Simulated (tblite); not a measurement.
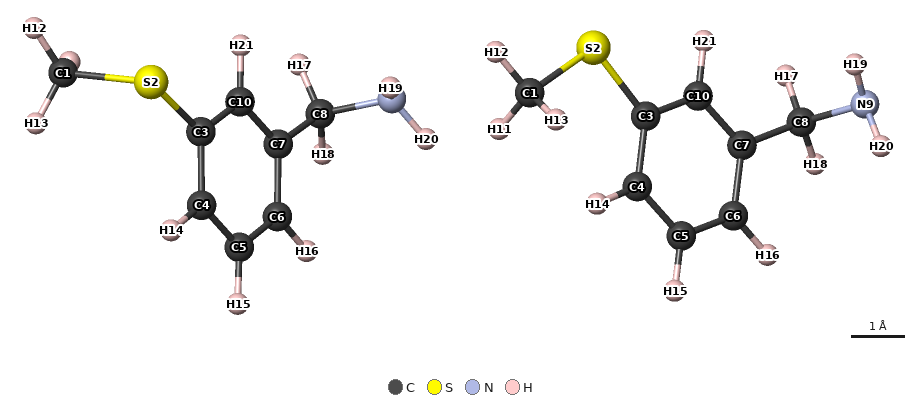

Two geometries of C8H11NS, drawn at one scale. One is the start of a relaxation, the other its converged end. A ball-and-stick model, seen at a tilt.

Method: GFN2-xTB geometry optimisation, gas phase in tblite. 

Question: Which geometry has the lower energy?

Answer: The right one is the relaxed one. The atom that moves furthest after the best rigid fit is H11 (1.78 Å). Largest moves by element: H 1.78 Å, S 1.37 Å, C 0.78 Å, N 0.37 Å. Among the contacts that change: C8–H18 1.128 → 1.093 Å, N9–H19 1.048 → 1.015 Å, C1–H11 1.119 → 1.086 Å, C7–C8 1.485 → 1.509 Å. Among the angles between lasting bonds that change: S2–C3–C10 123.2° → 116.0°, S2–C1–H12 112.5° → 105.6°, S2–C3–C4 118.0° → 124.2°. Groups turn about S2–C3 by about 90°, C8–N9 by about 35°. After 206 geometry steps the energy has fallen by 10.3 kcal/mol.
